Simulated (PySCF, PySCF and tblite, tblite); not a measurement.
# C₅H₁₁NO: conformers and averaged spectra

Which conformers does C₅H₁₁NO (`CCCNC(C)=O`) populate, and what do their averaged NMR parameters look like?

Programs: PySCF 2.14.0 with density-fitted response routines of our own, and tblite 0.8.0. All values are computed, except where a source is named. Atoms count from 0 throughout.

## 1. The molecule as given

18 atoms, charge 0, multiplicity 1; geometry from: MMFF94s geometry.

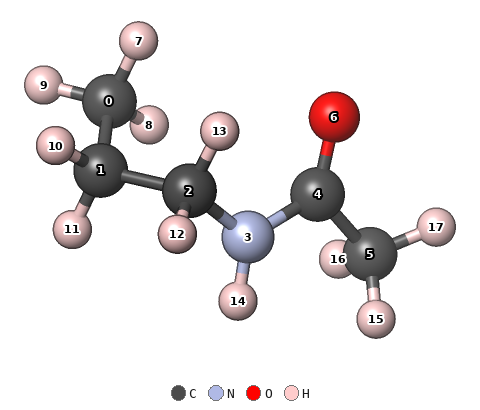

The starting geometry (carbon dark grey, nitrogen light blue, oxygen red, hydrogen pink), atoms numbered.

## 2. GFN2-xTB relaxation, conformer 1

Job settings and geometry (Å):

```
{"job": {"xc": "GFN2-xTB", "basis": "xTB", "kind": "relax"}, "charge": 0, "multiplicity": 1}
C     -1.986000     0.039700     0.916700
C     -1.777400    -0.205400    -0.576100
C     -0.428000    -0.891000    -0.863000
N      0.690700    -0.009900    -0.613500
C      1.474800    -0.146200     0.526100
C      2.580100     0.868600     0.591900
O      1.288700    -0.973300     1.395300
H     -1.913800    -0.882800     1.494200
H     -1.259400     0.750400     1.316700
H     -2.996300     0.461200     1.086700
H     -2.584600    -0.852500    -0.937500
H     -1.845000     0.738000    -1.105900
H     -0.396500    -1.139900    -1.920700
H     -0.334200    -1.818600    -0.299800
H      0.902100     0.715200    -1.276100
H      3.001400     1.062600    -0.385000
H      2.193900     1.805000     1.012400
H      3.381000     0.485200     1.240300
```

Run with:

```sh
OMP_NUM_THREADS=1 python ens_run.py task.json out
```

One launch serves the whole session.

Output:

```text
step      E/eV     max force
  0    -634.41761    1.972
  1    -634.47456    0.785
  2    -634.48863    0.364
  3    -634.49836    0.319
  4    -634.50041    0.305
  5    -634.50232    0.148
  6    -634.50393    0.076
  7    -634.50469    0.074
  8    -634.50585    0.110
  9    -634.50669    0.096
 10    -634.50784    0.090
 11    -634.50920    0.095
 12    -634.51068    0.089
 13    -634.51173    0.067
 14    -634.51237    0.071
 15    -634.51293    0.063
 16    -634.51360    0.067
 17    -634.51431    0.078
 18    -634.51496    0.061
 19    -634.51547    0.061
 20    -634.51589    0.051
 21    -634.51631    0.058
 22    -634.51679    0.051
 23    -634.51732    0.071
 24    -634.51787    0.072
 25    -634.51839    0.064
 26    -634.51892    0.060
 27    -634.51957    0.060
 28    -634.52046    0.072
 29    -634.52155    0.078
 30    -634.52264    0.076
 31    -634.52354    0.073
 32    -634.52435    0.080
 33    -634.52524    0.084
 34    -634.52612    0.065
 35    -634.52678    0.145
 36    -634.52735    0.084
 37    -634.52797    0.064
 38    -634.52861    0.038
 39    -634.52861    0.038
 40    -634.52873    0.031
 41    -634.52893    0.025
 42    -634.52900    0.033
 43    -634.52917    0.033
 44    -634.52927    0.033
 45    -634.52933    0.021
 46    -634.52937    0.020
 47    -634.52942    0.017
 48    -634.52947    0.019
 49    -634.52951    0.016
 50    -634.52954    0.011
 51    -634.52957    0.012
 52    -634.52960    0.012
 53    -634.52962    0.013
 54    -634.52965    0.012
 55    -634.52967    0.014
 56    -634.52970    0.016
 57    -634.52972    0.013
 58    -634.52975    0.016
 59    -634.52978    0.014
 60    -634.52981    0.013
 61    -634.52984    0.013
 62    -634.52986    0.014
 63    -634.52989    0.017
 64    -634.52993    0.015
 65    -634.52996    0.015
 66    -634.53000    0.014
 67    -634.53003    0.016
 68    -634.53007    0.017
 69    -634.53011    0.014
 70    -634.53014    0.014
 71    -634.53018    0.016
 72    -634.53023    0.022
 73    -634.53029    0.025
 74    -634.53036    0.020
 75    -634.53042    0.019
 76    -634.53047    0.018
 77    -634.53052    0.016
 78    -634.53055    0.012
 79    -634.53058    0.011
 80    -634.53060    0.008
 81    -634.53061    0.010
 82    -634.53063    0.011
 83    -634.53065    0.010
 84    -634.53066    0.008
 85    -634.53067    0.007
 86    -634.53069    0.009
 87    -634.53070    0.008
 88    -634.53070    0.006
 89    -634.53071    0.004
 90    -634.53071    0.004
 91    -634.53072    0.004
```

Relaxing gained 0.113 eV and moved the atoms by 0.17 Å on average (rms).

GFN2-xTB relaxation, conformer 2:

Job settings and geometry (Å):

```
{"job": {"xc": "GFN2-xTB", "basis": "xTB", "kind": "relax"}, "charge": 0, "multiplicity": 1}
C     -2.855600     0.205200     0.431500
C     -1.396500     0.573400     0.320600
C     -0.587100    -0.526800    -0.375200
N      0.800800    -0.157800    -0.510200
C      1.707700    -0.421400     0.508900
C      3.099600     0.042800     0.181500
O      1.420100    -0.942500     1.566600
H     -2.996400    -0.712900     1.004400
H     -3.410400     1.001400     0.943000
H     -3.308600     0.070600    -0.556100
H     -1.289000     1.514800    -0.213000
H     -0.992600     0.732300     1.338200
H     -0.982900    -0.676900    -1.383300
H     -0.672900    -1.472200     0.161700
H      1.106700     0.307800    -1.343600
H      3.198300     1.101700     0.457800
H      3.824700    -0.539000     0.766800
H      3.325400    -0.094000    -0.878700
```

Output:

```text
step      E/eV     max force
  0    -634.42309    1.827
  1    -634.47056    0.671
  2    -634.48060    0.279
  3    -634.48764    0.265
  4    -634.48983    0.273
  5    -634.49187    0.153
  6    -634.49394    0.103
  7    -634.49456    0.066
  8    -634.49531    0.068
  9    -634.49576    0.061
 10    -634.49628    0.058
 11    -634.49684    0.062
 12    -634.49749    0.067
 13    -634.49807    0.047
 14    -634.49853    0.052
 15    -634.49897    0.052
 16    -634.49950    0.061
 17    -634.50013    0.066
 18    -634.50076    0.056
 19    -634.50127    0.052
 20    -634.50168    0.053
 21    -634.50208    0.056
 22    -634.50254    0.052
 23    -634.50301    0.068
 24    -634.50341    0.060
 25    -634.50376    0.056
 26    -634.50417    0.057
 27    -634.50475    0.063
 28    -634.50558    0.080
 29    -634.50668    0.091
 30    -634.50791    0.091
 31    -634.50910    0.081
 32    -634.51027    0.099
 33    -634.51155    0.105
 34    -634.51287    0.100
 35    -634.51308    0.306
 36    -634.51472    0.089
 37    -634.51528    0.068
 38    -634.51575    0.051
 39    -634.51607    0.043
 40    -634.51641    0.040
 41    -634.51641    0.040
 42    -634.51652    0.032
 43    -634.51672    0.031
 44    -634.51680    0.033
 45    -634.51693    0.036
 46    -634.51703    0.024
 47    -634.51710    0.022
 48    -634.51718    0.025
 49    -634.51726    0.031
 50    -634.51737    0.035
 51    -634.51749    0.035
 52    -634.51763    0.030
 53    -634.51777    0.028
 54    -634.51789    0.029
 55    -634.51801    0.028
 56    -634.51816    0.035
 57    -634.51833    0.032
 58    -634.51850    0.034
 59    -634.51865    0.031
 60    -634.51878    0.028
 61    -634.51891    0.026
 62    -634.51904    0.030
 63    -634.51916    0.029
 64    -634.51927    0.029
 65    -634.51937    0.024
 66    -634.51947    0.020
 67    -634.51957    0.025
 68    -634.51969    0.029
 69    -634.51981    0.035
 70    -634.51992    0.031
 71    -634.52001    0.022
 72    -634.52008    0.024
 73    -634.52016    0.025
 74    -634.52025    0.029
 75    -634.52033    0.024
 76    -634.52040    0.017
 77    -634.52045    0.019
 78    -634.52051    0.020
 79    -634.52057    0.018
 80    -634.52062    0.018
 81    -634.52066    0.015
 82    -634.52069    0.012
 83    -634.52073    0.015
 84    -634.52077    0.017
 85    -634.52083    0.021
 86    -634.52089    0.024
 87    -634.52096    0.023
 88    -634.52104    0.020
 89    -634.52112    0.019
 90    -634.52119    0.021
 91    -634.52127    0.024
 92    -634.52136    0.023
 93    -634.52145    0.027
 94    -634.52154    0.023
 95    -634.52159    0.021
 96    -634.52164    0.014
 97    -634.52168    0.018
 98    -634.52171    0.016
 99    -634.52174    0.013
100    -634.52176    0.010
101    -634.52178    0.011
102    -634.52181    0.015
103    -634.52183    0.014
104    -634.52185    0.011
105    -634.52187    0.010
106    -634.52188    0.008
107    -634.52190    0.019
108    -634.52191    0.008
109    -634.52192    0.006
110    -634.52192    0.009
111    -634.52193    0.011
112    -634.52194    0.006
113    -634.52194    0.004
```

The energy fell by 0.099 eV, and the atoms moved 0.24 Å (root mean square).

## 3. GFN2-xTB relaxation, conformer 3

Job settings and geometry (Å):

```
{"job": {"xc": "GFN2-xTB", "basis": "xTB", "kind": "relax"}, "charge": 0, "multiplicity": 1}
C     -2.218300     0.552000     0.410800
C     -1.646300    -0.374800    -0.647300
C     -0.470500    -1.216600    -0.097500
N      0.665400    -0.395400     0.248600
C      1.597000    -0.008300    -0.667300
C      2.693900     0.843400    -0.104600
O      1.537800    -0.282400    -1.870600
H     -1.485000     1.299300     0.746500
H     -3.079000     1.092600    -0.000800
H     -2.574600    -0.006200     1.291800
H     -2.433700    -1.058100    -0.986100
H     -1.322100     0.207000    -1.501700
H     -0.176100    -1.940600    -0.848200
H     -0.777500    -1.766800     0.792100
H      0.766800    -0.101600     1.221800
H      2.362900     1.885600    -0.049200
H      2.966300     0.512700     0.907900
H      3.584200     0.764500    -0.737700
```

Output:

```text
step      E/eV     max force
  0    -634.41976    1.736
  1    -634.45160    1.994
  2    -634.47696    0.321
  3    -634.48280    0.250
  4    -634.48813    0.166
  5    -634.48947    0.130
  6    -634.49111    0.089
  7    -634.49170    0.077
  8    -634.49226    0.057
  9    -634.49267    0.074
 10    -634.49316    0.077
 11    -634.49368    0.057
 12    -634.49425    0.059
 13    -634.49479    0.054
 14    -634.49528    0.061
 15    -634.49582    0.067
 16    -634.49646    0.072
 17    -634.49714    0.068
 18    -634.49772    0.057
 19    -634.49814    0.050
 20    -634.49845    0.044
 21    -634.49872    0.045
 22    -634.49896    0.044
 23    -634.49921    0.041
 24    -634.49949    0.051
 25    -634.49982    0.064
 26    -634.50023    0.071
 27    -634.50075    0.066
 28    -634.50149    0.063
 29    -634.50254    0.091
 30    -634.50382    0.095
 31    -634.50497    0.063
 32    -634.50577    0.069
 33    -634.50639    0.096
 34    -634.50691    0.066
 35    -634.50750    0.043
 36    -634.50795    0.049
 37    -634.50832    0.049
 38    -634.50872    0.057
 39    -634.50900    0.038
 40    -634.50900    0.038
 41    -634.50910    0.034
 42    -634.50933    0.038
 43    -634.50940    0.044
 44    -634.50951    0.042
 45    -634.50963    0.026
 46    -634.50968    0.027
 47    -634.50979    0.033
 48    -634.50987    0.035
 49    -634.50997    0.026
 50    -634.51006    0.023
 51    -634.51013    0.021
 52    -634.51019    0.023
 53    -634.51023    0.019
 54    -634.51028    0.016
 55    -634.51033    0.017
 56    -634.51038    0.021
 57    -634.51044    0.023
 58    -634.51050    0.027
 59    -634.51060    0.031
 60    -634.51071    0.031
 61    -634.51083    0.027
 62    -634.51093    0.027
 63    -634.51103    0.033
 64    -634.51113    0.036
 65    -634.51125    0.032
 66    -634.51136    0.027
 67    -634.51148    0.035
 68    -634.51163    0.047
 69    -634.51180    0.050
 70    -634.51197    0.038
 71    -634.51211    0.032
 72    -634.51225    0.033
 73    -634.51240    0.047
 74    -634.51255    0.046
 75    -634.51265    0.030
 76    -634.51272    0.020
 77    -634.51278    0.027
 78    -634.51284    0.027
 79    -634.51289    0.021
 80    -634.51292    0.015
 81    -634.51295    0.016
 82    -634.51299    0.017
 83    -634.51303    0.017
 84    -634.51308    0.018
 85    -634.51312    0.017
 86    -634.51317    0.016
 87    -634.51321    0.018
 88    -634.51323    0.013
 89    -634.51326    0.013
 90    -634.51328    0.017
 91    -634.51331    0.017
 92    -634.51333    0.010
 93    -634.51335    0.010
 94    -634.51337    0.010
 95    -634.51339    0.017
 96    -634.51343    0.018
 97    -634.51347    0.014
 98    -634.51351    0.017
 99    -634.51355    0.016
100    -634.51360    0.024
101    -634.51366    0.020
102    -634.51371    0.018
103    -634.51374    0.018
104    -634.51378    0.020
105    -634.51384    0.034
106    -634.51389    0.019
107    -634.51392    0.014
108    -634.51393    0.008
109    -634.51394    0.009
110    -634.51396    0.011
111    -634.51397    0.010
112    -634.51398    0.008
113    -634.51399    0.007
114    -634.51400    0.009
115    -634.51401    0.011
116    -634.51402    0.009
117    -634.51403    0.009
118    -634.51404    0.009
119    -634.51405    0.011
120    -634.51407    0.012
121    -634.51408    0.008
122    -634.51408    0.007
123    -634.51409    0.006
124    -634.51410    0.005
125    -634.51410    0.005
126    -634.51411    0.005
127    -634.51411    0.005
128    -634.51412    0.005
129    -634.51412    0.005
130    -634.51412    0.005
131    -634.51413    0.005
132    -634.51413    0.006
133    -634.51414    0.007
134    -634.51415    0.007
135    -634.51416    0.007
136    -634.51417    0.007
137    -634.51418    0.008
138    -634.51419    0.007
139    -634.51419    0.007
140    -634.51420    0.005
141    -634.51420    0.003
```

Relaxing gained 0.094 eV and moved the atoms by 0.23 Å on average (rms).

## 4. Shieldings, conformer 1: PBE0/pcSseg-1 in chloroform

Job settings and geometry (Å):

```
{"job": {"xc": "PBE0", "basis": "pcSseg-1", "solvent": "chloroform", "kind": "nmr", "pop": true}, "charge": 0, "multiplicity": 1}
C     -1.991228     0.108571     0.891252
C     -1.801070    -0.229690    -0.581935
C     -0.443877    -0.884618    -0.844948
N      0.654778     0.001896    -0.540543
C      1.555018    -0.245368     0.439877
C      2.576728     0.862394     0.611366
O      1.547448    -1.258888     1.103176
H     -1.929465    -0.792633     1.496013
H     -1.218646     0.795330     1.229521
H     -2.960765     0.572783     1.055632
H     -2.583446    -0.918107    -0.905354
H     -1.886632     0.679045    -1.184168
H     -0.378423    -1.197818    -1.893548
H     -0.315506    -1.760090    -0.204629
H      0.689934     0.879134    -1.035078
H      3.109743     1.030821    -0.321770
H      2.081361     1.785826     0.904352
H      3.285288     0.577732     1.383213
```

Output:

```text
coarse grid: 14400 points
cycle   1  E = -326.5521954780  dE =  8.552e-01  |g| = 8.381e-01  |ddm| = 3.562e+00
cycle   2  E = -326.2408115977  dE =  3.114e-01  |g| = 1.527e+00  |ddm| = 2.004e+00
cycle   3  E = -326.6846969960  dE = -4.439e-01  |g| = 1.947e-01  |ddm| = 1.475e+00
cycle   4  E = -326.6925576170  dE = -7.861e-03  |g| = 5.665e-02  |ddm| = 1.711e-01
cycle   5  E = -326.6931682569  dE = -6.106e-04  |g| = 1.810e-02  |ddm| = 4.319e-02
cycle   6  E = -326.6932378137  dE = -6.956e-05  |g| = 4.052e-03  |ddm| = 1.400e-02
cycle   7  E = -326.6932410486  dE = -3.235e-06  |g| = 8.988e-04  |ddm| = 2.944e-03
final grid: 137336 points
cycle   8  E = -326.7434179038  dE = -3.230e-05  |g| = 1.273e-02  |ddm| = 2.783e-02
cycle   9  E = -326.7433602525  dE =  5.765e-05  |g| = 2.160e-02  |ddm| = 2.351e-02
cycle  10  E = -326.7434508109  dE = -9.056e-05  |g| = 2.641e-03  |ddm| = 1.610e-02
cycle  11  E = -326.7434522661  dE = -1.455e-06  |g| = 1.689e-04  |ddm| = 1.925e-03
cycle  12  E = -326.7434522713  dE = -5.113e-09  |g| = 9.085e-05  |ddm| = 2.137e-04
cycle  13  E = -326.7434522730  dE = -1.786e-09  |g| = 2.085e-05  |ddm| = 8.566e-05
cycle  14  E = -326.7434522731  dE = -8.947e-11  |g| = 6.106e-06  |ddm| = 1.926e-05
converged SCF energy = -326.7434522731

GIAO shielding tensors (ppm)
atom      isotropic    diamagn.    paramagn.     s11        s22        s33       span
  0 C      174.556     248.990     -74.434    159.878    175.636    188.153     28.275
  1 C      159.135     248.499     -89.364    151.554    155.389    170.463     18.909
  2 C      145.121     246.657    -101.535    117.338    154.352    163.674     46.335
  3 N      129.351     331.693    -202.342     31.712    147.860    208.480    176.767
  4 C       14.458     246.817    -232.359    -68.807     14.021     98.160    166.967
  5 C      162.393     249.989     -87.596    134.754    156.624    195.800     61.046
  6 O      -50.182     404.572    -454.755   -346.368   -143.710    339.530    685.898
  7 H       30.982      30.993      -0.011     26.903     28.962     37.081     10.178
  8 H       30.571      32.855      -2.284     25.792     31.049     34.871      9.078
  9 H       30.687      28.948       1.738     26.019     27.728     38.313     12.295
 10 H       30.166      30.093       0.073     25.554     28.121     36.823     11.269
 11 H       30.387      31.809      -1.422     26.287     28.807     36.068      9.781
 12 H       28.702      30.400      -1.697     22.411     27.922     35.774     13.364
 13 H       27.674      32.457      -4.783     23.622     28.308     31.091      7.469
 14 H       26.880      37.014     -10.134     21.243     28.969     30.428      9.185
 15 H       29.522      28.275       1.247     25.597     28.708     34.260      8.663
 16 H       29.469      29.961      -0.492     25.602     29.120     33.684      8.082
 17 H       30.033      27.513       2.520     26.076     28.235     35.788      9.712
```

It took 22 s on 1 thread of Intel Xeon 6975P-C, shared host; peak memory 0.91 GiB.

This run: HOMO -7.23 eV, LUMO 0.93 eV; dipole 4.69 D.

## 5. Shieldings, conformer 2: PBE0/pcSseg-1 in chloroform

Job settings and geometry (Å):

```
{"job": {"xc": "PBE0", "basis": "pcSseg-1", "solvent": "chloroform", "kind": "nmr", "pop": false}, "charge": 0, "multiplicity": 1}
C     -2.904943     0.210240     0.406324
C     -1.451630     0.648345     0.283397
C     -0.581566    -0.475124    -0.283341
N      0.806845    -0.090511    -0.388441
C      1.774251    -0.594642     0.414712
C      3.142488     0.007039     0.158918
O      1.563100    -1.455016     1.240584
H     -2.985823    -0.651570     1.063999
H     -3.512286     1.013728     0.815403
H     -3.305453    -0.062670    -0.567643
H     -1.385544     1.523545    -0.368677
H     -1.067015     0.930320     1.265314
H     -0.950565    -0.771043    -1.271610
H     -0.610902    -1.341849     0.380637
H      1.032914     0.660256    -1.021099
H      3.118123     1.081646     0.326937
H      3.862836    -0.444994     0.833998
H      3.446412    -0.181383    -0.868536
```

Output:

```text
coarse grid: 14400 points
cycle   1  E = -326.5524421081  dE =  8.499e-01  |g| = 8.366e-01  |ddm| = 3.568e+00
cycle   2  E = -326.2405872560  dE =  3.119e-01  |g| = 1.527e+00  |ddm| = 1.993e+00
cycle   3  E = -326.6843767428  dE = -4.438e-01  |g| = 1.933e-01  |ddm| = 1.467e+00
cycle   4  E = -326.6921663181  dE = -7.790e-03  |g| = 5.425e-02  |ddm| = 1.687e-01
cycle   5  E = -326.6927188141  dE = -5.525e-04  |g| = 1.782e-02  |ddm| = 4.095e-02
cycle   6  E = -326.6927868243  dE = -6.801e-05  |g| = 3.709e-03  |ddm| = 1.361e-02
cycle   7  E = -326.6927894797  dE = -2.655e-06  |g| = 9.542e-04  |ddm| = 2.738e-03
final grid: 137336 points
cycle   8  E = -326.7435758944  dE = -2.814e-05  |g| = 1.305e-02  |ddm| = 2.647e-02
cycle   9  E = -326.7435149873  dE =  6.091e-05  |g| = 2.226e-02  |ddm| = 2.419e-02
cycle  10  E = -326.7436102155  dE = -9.523e-05  |g| = 2.633e-03  |ddm| = 1.647e-02
cycle  11  E = -326.7436116789  dE = -1.463e-06  |g| = 1.685e-04  |ddm| = 1.920e-03
cycle  12  E = -326.7436116830  dE = -4.034e-09  |g| = 1.117e-04  |ddm| = 2.357e-04
cycle  13  E = -326.7436116856  dE = -2.643e-09  |g| = 1.951e-05  |ddm| = 9.427e-05
cycle  14  E = -326.7436116857  dE = -6.617e-11  |g| = 7.825e-06  |ddm| = 1.771e-05
converged SCF energy = -326.7436116857

GIAO shielding tensors (ppm)
atom      isotropic    diamagn.    paramagn.     s11        s22        s33       span
  0 C      173.938     246.008     -72.070    165.043    168.075    188.698     23.655
  1 C      157.456     249.153     -91.696    139.335    159.739    173.295     33.960
  2 C      143.574     248.307    -104.733    109.810    150.694    170.219     60.408
  3 N      126.023     331.987    -205.964     18.212    152.777    207.079    188.867
  4 C       15.644     246.506    -230.862    -68.381     17.617     97.698    166.079
  5 C      162.250     249.721     -87.471    134.771    156.011    195.968     61.197
  6 O      -47.354     405.188    -452.542   -343.204   -141.262    342.404    685.608
  7 H       30.799      29.304       1.495     26.224     29.265     36.908     10.684
  8 H       30.521      27.508       3.013     25.941     27.724     37.898     11.957
  9 H       30.841      28.980       1.861     26.618     28.904     37.001     10.383
 10 H       30.260      32.785      -2.525     25.451     30.382     34.946      9.496
 11 H       30.314      33.205      -2.890     26.053     30.421     34.470      8.417
 12 H       29.079      32.488      -3.409     23.149     29.595     34.494     11.345
 13 H       27.621      33.646      -6.025     22.921     29.145     30.798      7.877
 14 H       26.514      37.371     -10.857     20.723     28.446     30.373      9.650
 15 H       29.587      29.388       0.199     25.696     29.133     33.932      8.236
 16 H       30.060      26.989       3.071     26.076     28.345     35.758      9.681
 17 H       29.514      28.127       1.387     25.670     28.711     34.163      8.493
```

It took 18 s on 1 thread of Intel Xeon 6975P-C, shared host; peak memory 1 GiB.

Key values: HOMO -7.22 eV, LUMO 0.97 eV; dipole 4.70 D.

(Continued in part 2 of 3.)
